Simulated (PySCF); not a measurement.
C5H7BCl2Si (SMILES C=C(C#C[SiH2]C)B(Cl)Cl)

```
atom    x (Å)    y (Å)    z (Å)
   C  -2.7444  -1.6348   0.7751
   C  -2.0761  -0.4934   0.5334
   C  -0.6784  -0.5368   0.2853
   C   0.5105  -0.5366   0.0661
  Si   2.3289  -0.5075  -0.2725
   C   2.9737   1.2167   0.1874
   B  -2.7677   0.9124   0.5103
  Cl  -4.4596   1.0649   0.7794
  Cl  -1.8484   2.3356   0.2172
   H  -3.8045  -1.6267   0.9629
   H  -2.2459  -2.5901   0.7893
   H   2.5225  -0.7738  -1.7035
   H   2.9652  -1.5480   0.5460
   H   2.8407   1.4198   1.2466
   H   2.4438   1.9903  -0.3618
   H   4.0321   1.3168  -0.0376
```

Geometry: GFN2-xTB.

Computed with PySCF 2.14.0, PBE0/pcSseg-1, SCF density, gas phase, non-relativistic.

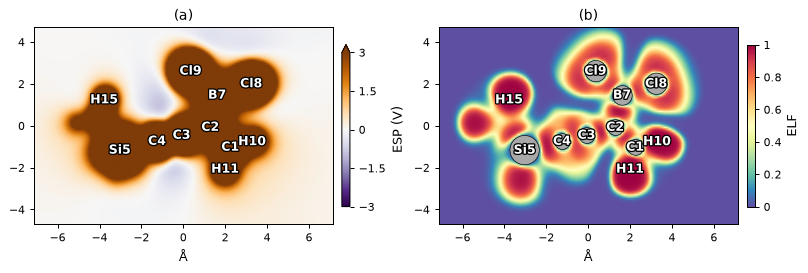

Figure 1. (a) electrostatic potential; (b) ELF on the plane of atoms Cl8, B7 and Cl9. Grey discs cover the atomic cores in the ELF map.

**Describe what can be read from this map.**

The section cuts through C, Si, B, Cl and H sites. C–C (1.21 Å): the ELF peaks at about 0.85 between the atoms; a multiple bond. C–B (1.57 Å): the ELF peaks at about 1 between the atoms, as expected for localised, covalent bonding. B–Cl (1.72 Å): the ELF peaks at about 0.90 between the atoms: a shared but strongly polarised pair. C–Si (1.85 Å): the ELF peaks at about 0.95 between the atoms (localised, covalent bonding). C–H (1.08 Å): the ELF climbs to about 1 towards the hydrogen, as it does in any bond to H (a covalent bond by its length). The ELF also peaks beside Cl8 and Cl9, away from the bonds: lone-pair regions. In this plane, outside the dense part of the molecule, the potential is most negative (−0.9 V) near C4.

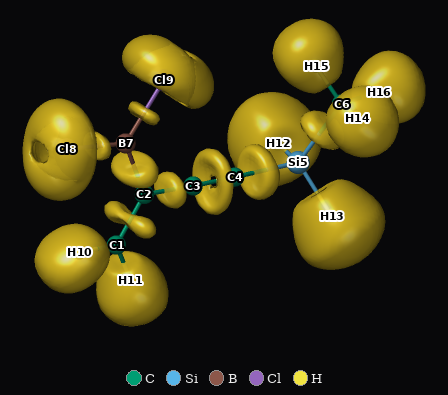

Figure 2. Isosurface of the ELF at 0.85 (yellow), seen at a tilt. Only the valence region is drawn (cores and ρ < 0.01 e/Å³ removed).

**Describe the localisation domains.**

The surface consists of one region between bonded B–C atoms (shared pairs), two regions between bonded B–Cl atoms (shared pairs), three regions between bonded C–C atoms (shared pairs), two regions between bonded C–Si atoms (shared pairs), seven regions around hydrogen nuclei and two rings or bowls of non-bonding electrons around Cl.

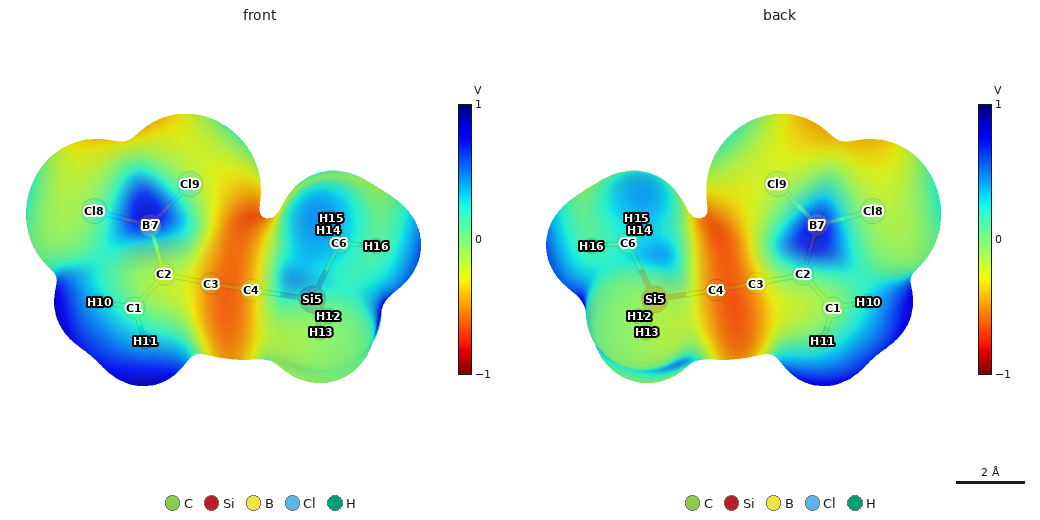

Figure 3. The electrostatic potential painted on the density surface at 0.001 e/bohr³, seen from the front and from behind; red is negative and blue positive.

**Where is the surface potential most negative and most positive?**

The most negative region (about −0.7 V) lies over C3, C4 and Cl9, the most positive (about +0.9 V) over Si5, B7, H10 and H11.

**What dipole moment does the calculation give?**

Its dipole moment is 1.10 D.

Run time: the PBE0/pcSseg-1 NMR shielding run behind this (16 atoms in its input) took 53 s on one thread of Arm Neoverse V2, with a peak memory of 0.96 GiB. The host was shared with other jobs.
